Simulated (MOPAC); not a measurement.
# AlOF2 (SMILES [O][Al]([F])[F]) at PM6

Aim: the vertical ionisation energy of AlOF2 at PM6, from 2 runs. 

The calculation is run with MOPAC 23.2.5.

6 further runs of the same task are left out: 6 set aside as unsound or not needed.

## 1. Starting point

AlOF2: 4 atoms, total charge 0, spin state doublet. As SMILES, `[O][Al]([F])[F]`. The shape was relaxed beforehand at PM6.

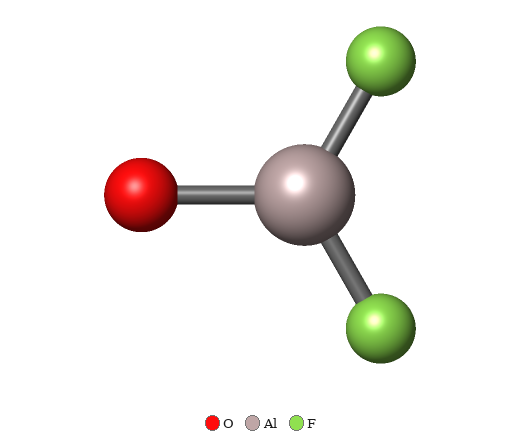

The structure, seen from a chosen angle (oxygen red, aluminium light grey, fluorine green).

## 2. Vibrational wavenumbers at PM6

mol.mop reads:

```
THERMO(298,398,100) UHF FORCE PM6 THREADS=1 AUX(PRECISION=6)
AlF2O

O      0.706438 1    -0.910261 1     1.246879 1
Al     0.014477 1    -0.000128 1    -0.034103 1
F     -1.449423 1    -0.398503 1    -0.603849 1
F      0.830416 1     1.250460 1    -0.663855 1
```

On the command line:

```bash
$ mopac mol.mop
```

mol.out, shortened:

```text
MOPAC v23.2.5
PM6 CALCULATION RESULTS
[...]
           Empirical Formula: O Al F2  =     4 atoms
      MOLECULAR POINT GROUP   :   C2v
[...]
 DIPOLE           X         Y         Z       TOTAL
 POINT-CHG.    -0.812    -0.000     0.000     0.812
 HYBRID         0.273    -0.000     0.000     0.273
 SUM           -0.539    -0.000     0.000     0.539
          GRADIENT NORM =   0.00140
[...]
          ZERO POINT ENERGY       5.187 KCAL/MOL
[...]
 FREQUENCY           188.15         O 1 -- Al2         +49.0% (168.4%)      0.0%
[...]
 FREQUENCY           220.33         Al2 -- F 4         +41.1% (142.0%)      0.1%
[...]
 FREQUENCY           281.99         O 1 -- Al2         +33.6% ( 78.1%)      0.0%
[...]
 FREQUENCY           817.15         Al2 -- F 3         +35.4% ( 56.8%)     99.5%
[...]
 FREQUENCY          1057.72         Al2 -- F 3         +41.5% ( 79.8%)     91.1%
[...]
 FREQUENCY          1063.16         O 1 -- Al2         +53.5% ( 89.2%)    100.0%
[...]
   TEMP. (K)   PARTITION FUNCTION   H.O.F.    ENTHALPY  HEAT CAPACITY ENTROPY
                                   KCAL/MOL   CAL/MOLE    CAL/K/MOL  CAL/K/MOL
 298.00  VIB.     0.3550D+01                  1055.7932     6.6251     6.0609
         ROT.     0.3395D+05                   888.2803     2.9808    23.7124
         INT.     0.1205D+06                  1944.0735     9.6059    29.7733
         TRA.     0.7045D+27                  1480.4672     4.9680    39.0868
         TOT.                     -201.923    3424.5407    14.5739    68.8601
 298.00  VIB.     0.3550D+01                  1055.7932     6.6251     6.0609
         ROT.     0.3395D+05                   888.2803     2.9808    23.7124
[...]
           FORCE CONSTANT IN CARTESIAN COORDINATES (Millidynes/A)
    ATOM   CHEMICAL       X               Y               Z
   NUMBER   SYMBOL  FORCE CONSTANT  FORCE CONSTANT  FORCE CONSTANT
      1       O        6.055831        0.158546        0.085857
      2      Al        8.831398        9.113474        0.842222
      3       F        1.780998        5.006792        0.100936
      4       F        1.784461        5.003329        0.100936
[...]
 * JOB ENDED NORMALLY *
[...]
```

Run time: 0.14 s. Hardware: 1 thread of Arm Neoverse N1, shared host.

## 3. The singlet cation: a single-point energy at PM6

mol.mop reads:

```
PM6 DISP CHARGE=1 1SCF AUX(PRECISION=6) T=10M THREADS=1
AlF2O

O      0.706438 +1    -0.910261 +1     1.246879 +1
Al     0.014477 +1    -0.000128 +1    -0.034103 +1
F     -1.449423 +1    -0.398503 +1    -0.603849 +1
F      0.830416 +1     1.250460 +1    -0.663855 +1
```

On the command line:

```bash
$ mopac mol.mop
```

mol.out, shortened:

```text
MOPAC v23.2.5
PM6 CALCULATION RESULTS
[...]
           Empirical Formula: O Al F2  =     4 atoms
      MOLECULAR POINT GROUP   :   C2v
[...]
     SCF FIELD WAS ACHIEVED
[...]
                              SUM =        140.94289 KCAL/MOL = FINAL HEAT OF FORMATION
          TOTAL ENERGY            =      -1273.06058 EV
          ELECTRONIC ENERGY       =      -2279.33386 EV
          CORE-CORE REPULSION     =       1006.27328 EV
          COSMO AREA              =         93.06 SQUARE ANGSTROMS
          COSMO VOLUME            =         78.21 CUBIC ANGSTROMS
          IONIZATION POTENTIAL    =         19.589897 EV
          HOMO LUMO ENERGIES (EV) =        -19.590-13.842
          NO. OF FILLED LEVELS    =         11
          MOLECULAR WEIGHT        =         80.9777         POINT GROUP:  C2v
[...]
                             CARTESIAN COORDINATES
   1    O        0.706438000    -0.910261000     1.246879000
   2   Al        0.014477000    -0.000128000    -0.034103000
   3    F       -1.449423000    -0.398503000    -0.603849000
   4    F        0.830416000     1.250460000    -0.663855000
           Empirical Formula: O Al F2  =     4 atoms
      MOLECULAR POINT GROUP   :   C2v
[...]
              NET ATOMIC CHARGES AND DIPOLE CONTRIBUTIONS
  ATOM NO.   TYPE          CHARGE      No. of ELECS.   s-Pop       p-Pop       d-Pop
    1          O           0.309297        5.6907     1.95292     3.73778
    2         Al           1.125786        1.8742     0.72006     1.07827     0.07589
    3          F          -0.217536        7.2175     1.96571     5.25182
    4          F          -0.217548        7.2175     1.96571     5.25184
 DIPOLE           X         Y         Z       TOTAL
 POINT-CHG.     1.778    -2.339     3.292     4.413
 HYBRID        -0.058     0.076    -0.107     0.143
 SUM            1.721    -2.263     3.186     4.270
[...]
 * JOB ENDED NORMALLY *
[...]
```

Wall time 0.04 s (1 thread of Arm Neoverse N1, shared host).

## 4. Outcome

Level: PM6.

```
                                          quantity            value
                     run 2, PM6: heat of formation  -201.9 kcal/mol
            run 2, PM6: lowest harmonic wavenumber         188 cm⁻¹
           run 2, PM6: highest harmonic wavenumber        1063 cm⁻¹
                     run 2, PM6: zero-point energy      21.7 kJ/mol
                      singlet cation: total energy     -46.78411 Eh
                       singlet cation: HOMO energy        -19.59 eV
                       singlet cation: LUMO energy        -13.84 eV
                     singlet cation: HOMO–LUMO gap          5.75 eV
                 singlet cation: heat of formation   140.9 kcal/mol
vertical ionisation energy (to the singlet cation)        14.868 eV
```

**Reading.** Removing an electron at fixed nuclei costs 14.87 eV (1435 kJ/mol). Only the singlet of the ionised species was computed; a triplet could lie lower. All 6 modes (run 2, PM6) are real, so the shape is a minimum at this level.
